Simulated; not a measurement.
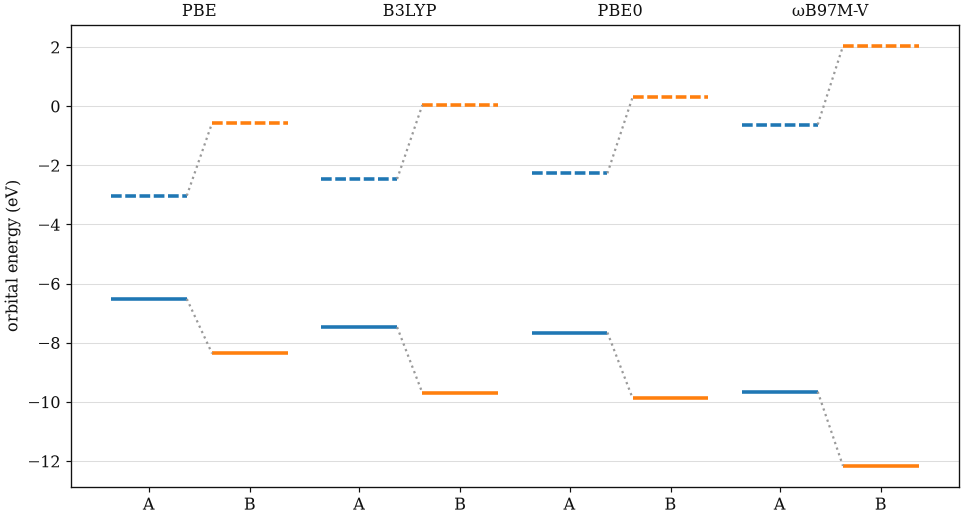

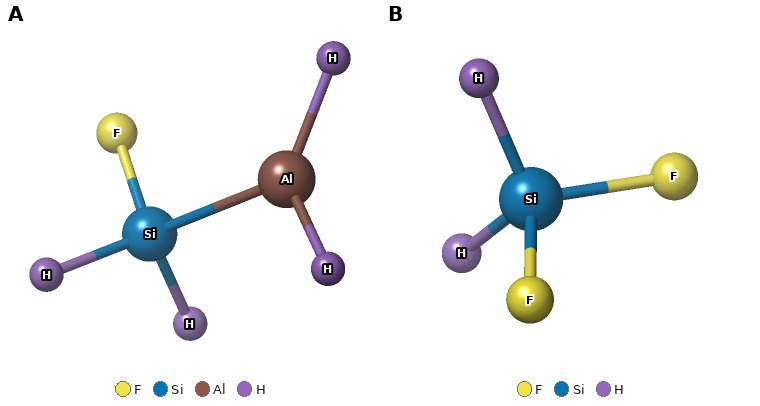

One change: A, AlSiH₄F (SMILES F[SiH2][AlH2]), becomes B, SiH₂F₂ (SMILES F[SiH2]F). AlH₂ on Si is replaced by F. HOMO (solid) and LUMO (dashed) computed in def2-TZVPP at PBE0-D4/def2-TZVP geometries, both minima by their frequencies, gas phase. Empty levels above zero depend strongly on the basis.

### What does the change do to HOMO and LUMO?

PBE: the HOMO falls by 1.84 eV, the LUMO rises by 2.45 eV, and the separation goes from 3.49 to 7.78 eV. B3LYP: the HOMO falls by 2.22 eV, the LUMO rises by 2.50 eV, and the separation goes from 5.01 to 9.73 eV. PBE0: the HOMO falls by 2.23 eV, the LUMO rises by 2.58 eV, and the separation goes from 5.38 to 10.19 eV. ωB97M-V: the HOMO falls by 2.51 eV, the LUMO rises by 2.65 eV, and the separation goes from 9.03 to 14.19 eV.

### Do the functionals agree on the effect?

They agree on the direction for both levels; the HOMO shift lies between −2.51 and −1.84 eV and the LUMO shift between 2.45 and 2.65 eV, while the separations themselves differ by up to 6.4 eV between functionals.
